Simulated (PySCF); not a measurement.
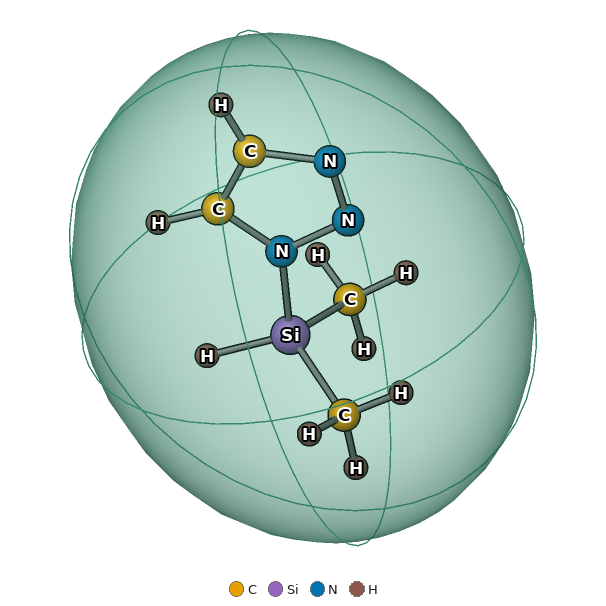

The ellipsoid shows the static dipole polarisability: its half-axes are proportional to the principal values. The computed structure is the end point of a GFN2-xTB optimisation. No frequency run is at hand to confirm it as a minimum. Computed with PBE0/def2-SVPD (PySCF 2.14.0).

**How large and how anisotropic is the polarisability?**

Principal values 77.8, 85.7, 107.4 bohr³; mean 90.3 bohr³ (13.38 Å³); anisotropy 26.6 bohr³, so the longest axis is 1.38 times the shortest.

The geometry is semi-empirical. Around Si such bond lengths and angles can be off by a tenth of an ångström or more and by several degrees, and values that hang on the shape move with them.

The TDDFT PBE0/def2-SVPD run behind this (17 atoms in its input) took 2.4 min of wall time on one thread (processor not recorded).
